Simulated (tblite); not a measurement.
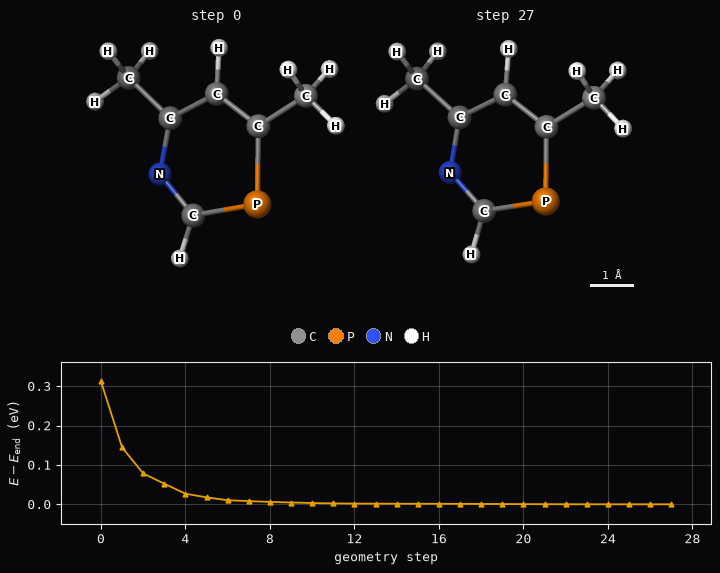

First and last geometry of a relaxation of C$_{6}$H$_{8}$NP, with the history of the run. A ball-and-stick model, seen from a free direction.

The calculation used tblite 0.8.0, GFN2-xTB geometry optimisation, gas phase. 

> Read the history and describe the run.

It converged. Over 27 geometry steps the energy falls by 0.312 eV. The atom that moves furthest after the best rigid fit is an H atom (0.12 Å). By element the largest moves are H 0.12 Å, C 0.12 Å, P 0.07 Å, N 0.05 Å. Near-neighbour distances that change, for instance: C–P 1.839 → 1.752 Å, C–P 1.818 → 1.743 Å, C–N 1.347 → 1.309 Å, C–N 1.352 → 1.324 Å. Among the angles between lasting bonds that change: P–C–N 125.6° → 129.1°, C–C–C 117.2° → 120.0°, P–C–H 119.3° → 116.6°.

```
step  E − E(0), eV
   0        0.0000
   1       -0.1676
   2       -0.2336
   3       -0.2598
   4       -0.2851
   5       -0.2944
   6       -0.3016
   7       -0.3039
   8       -0.3060
   9       -0.3074
  10       -0.3088
  11       -0.3097
  12       -0.3102
  13       -0.3104
  14       -0.3105
  15       -0.3106
  16       -0.3107
  17       -0.3109
  18       -0.3111
  19       -0.3113
  20       -0.3115
  21       -0.3117
  22       -0.3118
  23       -0.3119
  24       -0.3120
  25       -0.3120
  26       -0.3120
  27       -0.3120
```
